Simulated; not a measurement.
**Run report: Pd, single-point calculation**

- system: Pd (slab, 5 atoms in the cell)
- method: DFT, PBE, all-electron LAPW, Dirac equation with spin-orbit coupling

The run did not end well. It belongs to a series of runs on one base structure; here: spin-orbit coupling on, LAPW.

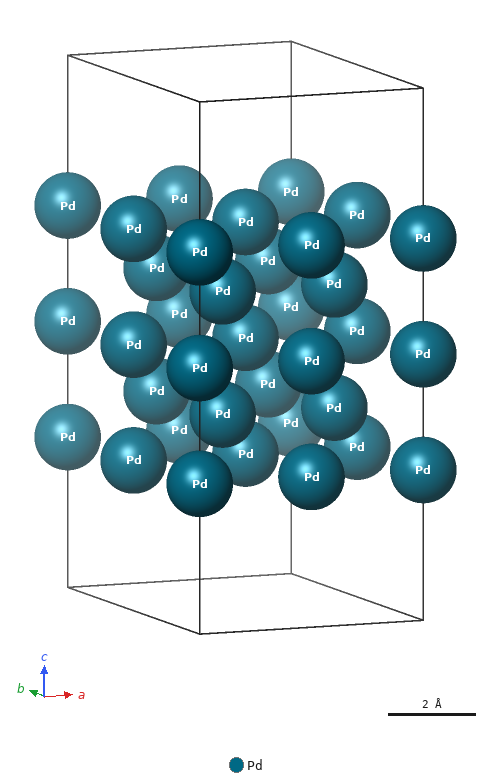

*The structure (spheres-only view of the 2 × 2 repeat of the cell, with the vacuum cut short, seen slightly off an axis).*

### What the run reported

| quantity | value |
| --- | --- |
| outcome | stopped at the time limit |
| hardware | 2 threads of Arm Neoverse V1, 24 GiB of memory available, shared host |
| wall time | 15 min (CPU time 30 min) |
| peak memory | 2.8 GiB |

### Diagnosis

The run was cut off by its time limit, so the output is incomplete.

### Input file
```yaml
crystal:
  lattice:
    - [2.7903171792, 0.0, 0.0]
    - [0.0, 3.9461043981, 0.0]
    - [0.0, 0.0, 21.5806]
  atoms:
    - { symbol: Pd, position: [0.0, 0.0, 0.3750823137] }
    - { symbol: Pd, position: [0.5, 0.5, 0.4335410277] }
    - { symbol: Pd, position: [0.0, 0.0, 0.4999999997] }
    - { symbol: Pd, position: [0.5, 0.5, 0.5664589724] }
    - { symbol: Pd, position: [0.0, 0.0, 0.6249176865] }
kpoints:
  mp_grid: { grid: [12, 8, 1] }
scf:
  occupations: { method: fermi_dirac, width: 0.1 }
hamiltonian:
  xc: pbe
  pseudopotentials: { kind: all_electron, lapw: { basis_error: 0.001 } }
output:
  forces: true
  stress: true
  eigenvalues: true
efield:
  axis: 3
  amplitude: 0
  dipole_correction: true
magnetization:
  noncollinear: true
  spin_orbit: true
```

Run as:
```bash
dft run input.yaml --threads 2 --pin off --max-ram 5120MiB --backend cpu --events-out ev --progress --plain --runs-dir out
```

### The program's output
```
LAPW: plane waves up to 8.560 Å⁻¹, error target 1.0e-3 eV per atom; Dirac's equation on spinors; Pd in spheres of 1.348 Å, 28 of its electrons in bands (how accurate: hamiltonian.pseudopotentials.lapw.basis_error, Limitations)
Engine: dft, aarch64-unknown-linux-gnu
Pseudopotentials: kind: all_electron
Pseudopotential: Pd, LAPW, valence charge 28, lapw/all_electron/dirac/gaussian/Pd, Dirac's equation, gaussian nucleus
Functional definition: PBE
  parameter kappa = 0.804
  parameter beta = 0.06672455060314922
  exchange = pbe_x(kappa = kappa, mu = beta*pi^2/3)
  correlation = pbe_c(beta = beta)
non-collinear run that drives no moment, with spin-orbit: no starting moment large enough to seed its density (crystal.atoms[].spin), no starting occupations that ask for one, no magnetisation constraint and no magnetic field, so the semilocal B_xc is pinned to zero
Crystal: 5 atoms, lattice volume = 237.621 Å³
Basis set: ecut = 279.1411410547853 eV, 2559 PW (Γ), exchange–correlation at level 2
Bands: 168, of which v1, the nominal top of the filled ones, is band 140 counted from 1 (139 counted from 0)
Symmetry: 4 space group operations + 4 with time reversal
k-points: 35 of 96
Non-local potential: Pd, projectors of the file, none
Initial density: superposition of atomic densities (neutral atoms: chi_scale 0, normalization atom)
Initial wavefunctions: plane waves of lowest kinetic energy (no species holds an atomic orbital)
Functional: x = pbe(κ = 0.804, μ = 0.2195149727645171), c = pbe(β = 0.06672455060314922)
iter 1 solved again at ethr=3.42e-3 eV; its pass at ethr=1.00e-1 eV (dr2=4.79e0 eV) is discarded
SCF iter   1: F=—  HF=-686679.539911 eV  |F-HF|=—  |Δ(HF+E_count)|=         —  Δρ=3.55e-2  dr2=4.78e0  dr2_m=0.00e0 (ungated)  ethr=3.42e-3  |M|=0.00e0 ∫|m|=0.00e0 μB  β_m=1.00  p=0.000 e·Å  D=2.77e-14 V/Å  ΔV_dip=-0.00 eV  dr2_dipole=3.61e-15  V_vac-E_F(+/−)=2.70/2.70 eV  ⟨swp⟩=2.1  Hψ=34446  notcnv=0
efield: sawtooth ramp at fractional position 0.9500 (placed from the atoms, in the widest stretch of the axis that holds none; the zero of the levels goes with the place), width 0.1000; the density the first Hamiltonian is built on has a dipole p = 0.000 e·Å; the dipole correction subtracts the counter field D = 7.22e-14 V/Å, which shifts the + side's vacuum level by -0.00 eV against the − side's; the planar-averaged density in the ramp window peaks in size at 5.0e-7 e/Å³
preconditioner: auto → LDOS  [metal: Δε(μ)=0.008 eV  Ē_g=7.175 eV  σ=0.100 eV  W_gap=0.02  n_scr=56 (ndim 8)  ℏωp=17.0 eV  f_vac=0.642  D(μ)=10.38/eV (n_scr^D=82)  β→1.0]
spin=Noncollinear: LDOS preconditioning applied to the charge; magnetization (m_x, m_y, m_z) channels mix plain (no charge-response kernel on spin).
SCF iter   2: F=—  HF=-686679.438428 eV  |F-HF|=—  |Δ(HF+E_count)|=   1.01e-1  Δρ=1.50e-2  dr2=1.70e0  dr2_m=0.00e0 (ungated)  ethr=3.42e-3  |M|=0.00e0 ∫|m|=0.00e0 μB  β_m=0.67  p=-0.000 e·Å  D=-3.54e-8 V/Å  ΔV_dip=0.00 eV  dr2_dipole=8.35e-11  V_vac-E_F(+/−)=4.12/4.12 eV  ⟨swp⟩=3.0  Hψ=18026  notcnv=0
iter 3 solved again at ethr=8.72e-5 eV; its pass at ethr=1.21e-3 eV (dr2=1.22e-1 eV) is discarded
SCF iter   3: F=—  HF=-686674.857412 eV  |F-HF|=—  |Δ(HF+E_count)|=    4.58e0  Δρ=6.38e-3  dr2=1.22e-1  dr2_m=0.00e0 (ungated)  ethr=8.72e-5  |M|=0.00e0 ∫|m|=0.00e0 μB  β_m=0.71  p=-0.000 e·Å  D=-7.81e-8 V/Å  ΔV_dip=0.00 eV  dr2_dipole=1.61e-12  V_vac-E_F(+/−)=4.67/4.67 eV  ⟨swp⟩=2.0  Hψ=31983  notcnv=0
SCF iter   4: F=—  HF=-686674.875371 eV  |F-HF|=—  |Δ(HF+E_count)|=         —  Δρ=2.77e-3  dr2=1.63e-1  dr2_m=0.00e0 (ungated)  ethr=8.72e-5  |M|=0.00e0 ∫|m|=0.00e0 μB  β_m=0.64  p=-0.000 e·Å  D=-2.63e-7 V/Å  ΔV_dip=0.00 eV  dr2_dipole=5.31e-12  V_vac-E_F(+/−)=4.53/4.53 eV  ⟨swp⟩=3.0  Hψ=18914  notcnv=0
the basis was enlarged: its passes take 4.8 MiB over the memory plan, 2 of 2 planned eigensolver slots
SCF iter   5: F=—  HF=-686674.866692 eV  |F-HF|=—  |Δ(HF+E_count)|=   8.68e-3  Δρ=1.39e-3  dr2=2.47e-2  dr2_m=0.00e0 (ungated)  ethr=8.72e-5  |M|=0.00e0 ∫|m|=0.00e0 μB  β_m=0.68  p=-0.000 e·Å  D=-4.87e-9 V/Å  ΔV_dip=0.00 eV  dr2_dipole=2.97e-13  V_vac-E_F(+/−)=4.69/4.69 eV  ⟨swp⟩=2.3  Hψ=15292  notcnv=0
SCF iter   6: F=—  HF=-686674.865795 eV  |F-HF|=—  |Δ(HF+E_count)|=   8.97e-4  Δρ=7.03e-4  dr2=6.65e-3  dr2_m=0.00e0 (ungated)  ethr=1.76e-5  |M|=0.00e0 ∫|m|=0.00e0 μB  β_m=0.63  p=-0.000 e·Å  D=-1.67e-8 V/Å  ΔV_dip=0.00 eV  dr2_dipole=2.74e-13  V_vac-E_F(+/−)=4.74/4.74 eV  ⟨swp⟩=2.0  Hψ=17010  notcnv=0
SCF iter   7: F=—  HF=-686674.865325 eV  |F-HF|=—  |Δ(HF+E_count)|=   4.70e-4  Δρ=2.98e-4  dr2=2.87e-4  dr2_m=0.00e0 (ungated)  ethr=4.75e-6  |M|=0.00e0 ∫|m|=0.00e0 μB  β_m=0.64  p=0.000 e·Å  D=8.16e-8 V/Å  ΔV_dip=-0.00 eV  dr2_dipole=3.01e-13  V_vac-E_F(+/−)=4.75/4.75 eV  ⟨swp⟩=2.1  Hψ=16994  notcnv=0
SCF iter   8: F=—  HF=-686674.865538 eV  |F-HF|=—  |Δ(HF+E_count)|=   2.13e-4  Δρ=7.59e-5  dr2=3.50e-5  dr2_m=0.00e0 (ungated)  ethr=2.05e-7  |M|=0.00e0 ∫|m|=0.00e0 μB  β_m=0.70  p=0.000 e·Å  D=1.35e-8 V/Å  ΔV_dip=-0.00 eV  dr2_dipole=2.33e-14  V_vac-E_F(+/−)=4.74/4.74 eV  ⟨swp⟩=3.0  Hψ=17254  notcnv=0
```

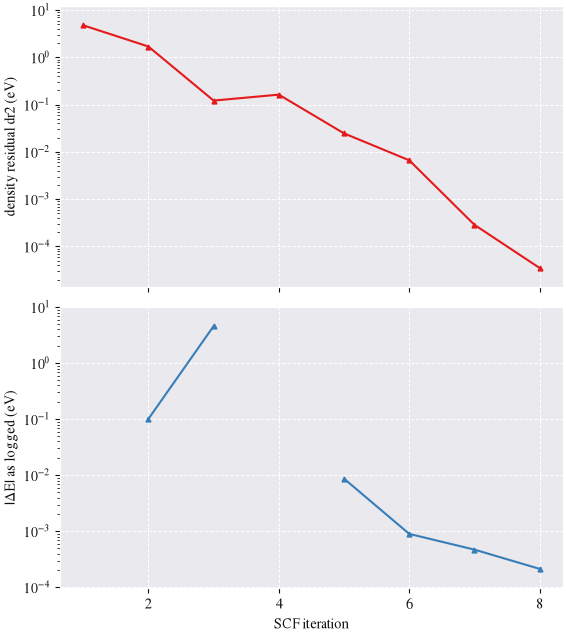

*Convergence of the self-consistent field: density residual dr2 and size of the energy change against the SCF iteration.*

The run ended after 8 iterations.
